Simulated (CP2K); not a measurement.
**C2H7BClFSi (SMILES CC([SiH3])(Cl)BF): GFN1-xTB**

Aim: the vertical ionisation energy of C2H7BClFSi at GFN1-xTB, from 2 runs. 

The results are computed with CP2K 2026.2.

2 further runs of the same task are left out: 1 that didn't finish, 1 set aside as unsound or not needed.

### 1 The system as given

C2H7BClFSi: 13 atoms, total charge 0, spin state singlet. As SMILES, `CC([SiH3])(Cl)BF`. The shape comes from a force field and isn't a relaxed structure. This is one conformer, not always the lowest.

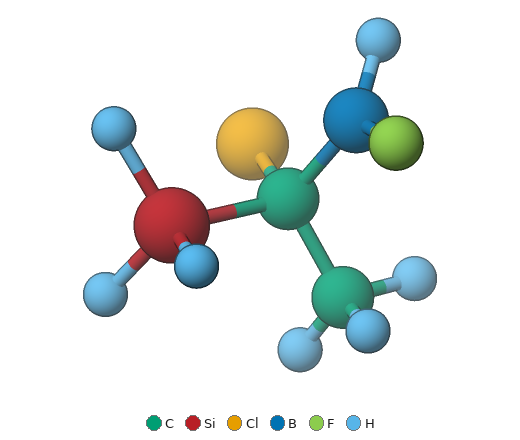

The structure, seen from a chosen angle (carbon teal, silicon red, chlorine amber, boron blue, fluorine green, hydrogen blue).

### 2 Energy and gradient at GFN1-xTB

Input file qs.inp:

```
&GLOBAL
   PROJECT_NAME qs
   RUN_TYPE ENERGY_FORCE
   PRINT_LEVEL MEDIUM
&END GLOBAL

&FORCE_EVAL
   METHOD QS
   &DFT
      CHARGE 0
      MULTIPLICITY 1
      &QS
         METHOD XTB
         EPS_DEFAULT 1.0E-10
         &XTB
            GFN_TYPE TBLITE
            &TBLITE
               METHOD GFN1
            &END TBLITE
            CHECK_ATOMIC_CHARGES F
         &END XTB
      &END QS
      &POISSON
         PERIODIC NONE
         POISSON_SOLVER ANALYTIC
      &END POISSON
      &SCF
         SCF_GUESS ATOMIC
         EPS_SCF 1.0E-07
         MAX_SCF 150
         ADDED_MOS 8
         &DIAGONALIZATION
            ALGORITHM STANDARD
         &END DIAGONALIZATION
         &MIXING
            METHOD DIRECT_P_MIXING
            ALPHA 0.4
         &END MIXING
         &SMEAR ON
            METHOD FERMI_DIRAC
            ELECTRONIC_TEMPERATURE [K] 300
         &END SMEAR
      &END SCF
      &PRINT
         &MOMENTS
            PERIODIC F
            REFERENCE COM
            MAX_MOMENT 1
         &END MOMENTS
         &MO ON
            ENERGIES T
            OCCUPATION_NUMBERS T
            NDIGITS 6
            &EACH
               QS_SCF 0
            &END EACH
            ADD_LAST NUMERIC
         &END MO
         &HIRSHFELD OFF
         &END HIRSHFELD
      &END PRINT
   &END DFT
   &SUBSYS
      &CELL
         ABC [angstrom] 19.6 20.9 19.9
         PERIODIC NONE
      &END CELL
      &COORD
         C     -0.989900    -0.193900    -1.050000
         C     -0.341900     0.231000     0.243500
         Si     0.780500    -1.140400     0.778600
         Cl    -1.484900     0.497800     1.515700
         B      0.511800     1.567400     0.038600
         F      1.562000     1.655000    -0.934200
         H     -0.271700    -0.326700    -1.868400
         H     -1.598100    -1.057800    -0.927700
         H     -1.724100     0.677900    -1.342900
         H      0.042000    -2.374500     1.019200
         H      1.458600    -0.764500     2.075000
         H      1.853400    -1.364900    -0.223800
         H      0.222800     2.558700     0.691200
      &END COORD
      &TOPOLOGY
         &CENTER_COORDINATES
         &END CENTER_COORDINATES
      &END TOPOLOGY
   &END SUBSYS
   &PRINT
      &FORCES ON
      &END FORCES
   &END PRINT
&END FORCE_EVAL
```

Run with:

```
OMP_NUM_THREADS=1 cp2k.psmp -i qs.inp -o qs.out
```

The program printed:

```text
CP2K| version string:                                       CP2K version 2026.2
[...]
 GLOBAL| Method name                                                        CP2K
[...]
 GLOBAL| Run type                                                   ENERGY_FORCE
[...]
                             - Atoms:                                         13
[...]
                             - Spherical basis functions:                     48
[...]
 Number of electrons:                                                         36
[...]
  *** SCF run converged in    14 steps ***
[...]
  Fermi energy:                                                -0.31514676015935
[...]
 TB_DIPOLE| Moment [Debye]         -1.00513060      -0.81913280      -0.07743604
 TB_DIPOLE| Derivative [a.u.]       0.00000000       0.00000000       0.00000000
[...]
 ENERGY| Total FORCE_EVAL ( QS ) energy [hartree]            -20.666975361836485
 FORCES| Atomic forces [hartree/bohr]
 FORCES|   Atom     x               y               z               |f|
 FORCES|      1 -3.34163525E-02  4.81170338E-02 -2.76993984E-02   6.48009123E-02
 FORCES|      2  4.34114790E-02  2.67162865E-02 -2.77756770E-02   5.80500190E-02
 FORCES|      3  2.95811734E-02 -1.71483199E-02  2.49583831E-02   4.23323941E-02
 FORCES|      4 -2.27021772E-02 -1.78839649E-03  2.50922111E-02   3.38851925E-02
 FORCES|      5  1.32242509E-02  7.58538278E-03 -2.03856317E-02   2.54557031E-02
 FORCES|      6 -4.02671220E-02 -6.22262049E-03  3.71465230E-02   5.51364335E-02
 FORCES|      7 -2.27840529E-03  3.56199307E-04  4.74961096E-03   5.27984970E-03
 FORCES|      8 -7.86656533E-03 -1.68872198E-02  7.39297051E-04   1.86442378E-02
 FORCES|      9  2.33393053E-02 -3.08319175E-02  3.12424093E-03   3.87955048E-02
 FORCES|     10  2.31605188E-04  2.59417943E-03 -1.55499765E-03   3.03338516E-03
 FORCES|     11 -7.58420870E-03 -4.17146040E-03 -1.33288142E-02   1.58927214E-02
 FORCES|     12 -8.50081803E-03  7.54955272E-04  5.92173903E-03   1.03875338E-02
 FORCES|     13  1.28278352E-02 -9.07410247E-03 -1.09874863E-02   1.91733551E-02
[...]
```

Wall time 1.6 s (1 thread of Intel Xeon Platinum 8259CL at 2.50GHz (Skylake/Cascade Lake), shared host); peak memory 0.19 GiB.

### 3 The doublet cation at the same level

Input file qs.inp:

```
&GLOBAL
  PROJECT_NAME qs
  RUN_TYPE ENERGY_FORCE
  PRINT_LEVEL MEDIUM
&END
&FORCE_EVAL
  METHOD Quickstep
  &DFT
    CHARGE 1
    MULTIPLICITY 2
    LSD T
    &QS
      METHOD XTB
      EPS_DEFAULT 1.0E-10
      &XTB
        GFN_TYPE TBLITE
        &TBLITE
          METHOD GFN1
        &END
        CHECK_ATOMIC_CHARGES F
      &END
    &END
    ! no periodic images
    &POISSON
      PERIODIC NONE
      POISSON_SOLVER ANALYTIC
    &END
    ! self-consistent field
    &SCF
      SCF_GUESS ATOMIC
      EPS_SCF 1.0E-07
      MAX_SCF 150
      ADDED_MOS 2
      &DIAGONALIZATION
        ALGORITHM STANDARD
      &END
      &MIXING
        METHOD DIRECT_P_MIXING
        ALPHA 0.4
      &END
    &END
    ! extra output
    &PRINT
      &MOMENTS
        PERIODIC F
        REFERENCE COM
        MAX_MOMENT 1
      &END
      &MO ON
        ENERGIES T
        OCCUPATION_NUMBERS T
        NDIGITS 6
        &EACH
          QS_SCF 0
        &END
        ADD_LAST NUMERIC
      &END
      &HIRSHFELD OFF
      &END
    &END
  &END
  &SUBSYS
    &CELL
      ABC 19.6 20.9 19.9
      PERIODIC NONE
    &END
    &COORD
      C     -0.989900    -0.193900    -1.050000
      C     -0.341900     0.231000     0.243500
      Si     0.780500    -1.140400     0.778600
      Cl    -1.484900     0.497800     1.515700
      B      0.511800     1.567400     0.038600
      F      1.562000     1.655000    -0.934200
      H     -0.271700    -0.326700    -1.868400
      H     -1.598100    -1.057800    -0.927700
      H     -1.724100     0.677900    -1.342900
      H      0.042000    -2.374500     1.019200
      H      1.458600    -0.764500     2.075000
      H      1.853400    -1.364900    -0.223800
      H      0.222800     2.558700     0.691200
    &END
    &TOPOLOGY
      &CENTER_COORDINATES
      &END
    &END
  &END
  ! extra output
  &PRINT
    &FORCES ON
    &END
  &END
&END
```

Run with:

```
OMP_NUM_THREADS=1 cp2k.psmp -i qs.inp > qs.out 2>&1
```

The program printed:

```text
CP2K| version string:                                       CP2K version 2026.2
[...]
 GLOBAL| Method name                                                        CP2K
[...]
 GLOBAL| Run type                                                   ENERGY_FORCE
[...]
                             - Atoms:                                         13
[...]
                             - Spherical basis functions:                     48
[...]
 Number of electrons:                                                         18
[...]
  *** SCF run converged in    20 steps ***
[...]
  Fermi energy:                                                -0.61992265550508
[...]
 TB_DIPOLE| Moment [Debye]         -1.83611331      -1.22456833       0.45759546
 TB_DIPOLE| Derivative [a.u.]       0.00000000       0.00000000       0.00000000
[...]
 ENERGY| Total FORCE_EVAL ( QS ) energy [hartree]            -20.148125845058981
 FORCES| Atomic forces [hartree/bohr]
 FORCES|   Atom     x               y               z               |f|
 FORCES|      1 -1.84754277E-02  4.20952287E-02 -1.75287732E-02   4.91996707E-02
 FORCES|      2 -1.71136565E-02  4.52407922E-02 -2.06641058E-02   5.25985911E-02
 FORCES|      3  4.53036181E-02 -3.37140458E-02  2.91870185E-02   6.35683628E-02
 FORCES|      4 -5.09545306E-04 -1.13337375E-02  6.04115619E-03   1.28533580E-02
 FORCES|      5  4.43745850E-02  2.04371186E-02 -2.92705485E-02   5.69521257E-02
 FORCES|      6 -5.36588110E-02 -1.04455257E-02  4.74851638E-02   7.24100669E-02
 FORCES|      7 -2.14104249E-03  5.65963403E-04  4.22719466E-03   4.77216431E-03
 FORCES|      8 -1.02253004E-02 -1.56776516E-02  3.58027726E-04   1.87209432E-02
 FORCES|      9  2.37083581E-02 -3.00213632E-02  5.26186510E-03   3.86141906E-02
 FORCES|     10 -3.49977400E-03  2.57472464E-03 -2.50531312E-03   5.01539817E-03
 FORCES|     11 -8.15556238E-03 -4.98720534E-04 -1.21731096E-02   1.46610544E-02
 FORCES|     12 -9.11359317E-03  3.58521227E-03  3.00494695E-03   1.02440731E-02
 FORCES|     13  9.50615177E-03 -1.28079954E-02 -1.34235227E-02   2.08471252E-02
[...]
```

Wall time 1.6 s (1 thread of Intel Xeon Platinum 8259CL at 2.50GHz (Skylake/Cascade Lake), shared host); peak memory 0.19 GiB.

### 4 Results

At GFN1-xTB:

```
                                                     quantity         value
                             singlet C2H7BClFSi: total energy  -20.66698 Eh
singlet C2H7BClFSi: dipole moment (from atomic charges alone)        1.30 D
                              singlet C2H7BClFSi: HOMO energy     -11.53 eV
                              singlet C2H7BClFSi: LUMO energy      -7.70 eV
                            singlet C2H7BClFSi: HOMO–LUMO gap       3.83 eV
                 singlet C2H7BClFSi: largest force on an atom    3.332 eV/Å
                                 doublet cation: total energy  -20.14813 Eh
           doublet cation: HOMO energy (highest over α and β)     -16.99 eV
            doublet cation: LUMO energy (lowest over α and β)     -16.75 eV
                     doublet cation: largest force on an atom    3.723 eV/Å
           vertical ionisation energy (to the doublet cation)     14.119 eV
```

What this shows: The vertical ionisation energy comes to 14.12 eV (326 kcal/mol). The largest force (singlet C2H7BClFSi) is 3.33 eV/Å: the shape isn't a stationary point for this species at this level. No empirical shift is applied, and without it xTB methods put this difference several eV too high. The dipole (singlet C2H7BClFSi) comes from point charges on the atoms alone, without atomic dipoles, so it is partial.
